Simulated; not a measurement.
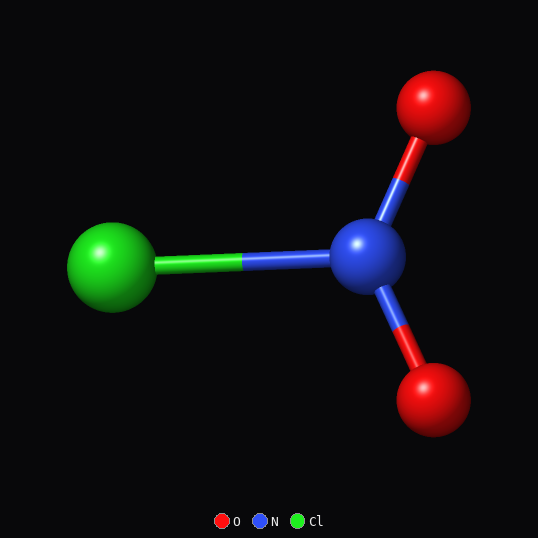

Computed geometry: PBE0-D4/def2-TZVP optimisation. Program: an electronic-structure code.

Tabulate dipole (D), vertical IP (eV) at these levels: B3LYP-D4/def2-TZVPP; PBE-D4/def2-TZVPP; r2SCAN-D4/def2-TZVPP; ωB97M-V/def2-TZVPP.

```
               level  dipole (D)  vertical IP (eV)
 B3LYP-D4/def2-TZVPP        0.48             12.07
   PBE-D4/def2-TZVPP        0.18             11.56
r2SCAN-D4/def2-TZVPP        0.20             11.82
  ωB97M-V/def2-TZVPP        0.61             12.33
```

Cost: 8 timed runs behind this (inputs of 4 atoms) took 1.2 to 25 s of wall time each (median 5.2 s), on 2 threads of AMD EPYC 7R13. The hosts were shared with other jobs. The program was a development build.
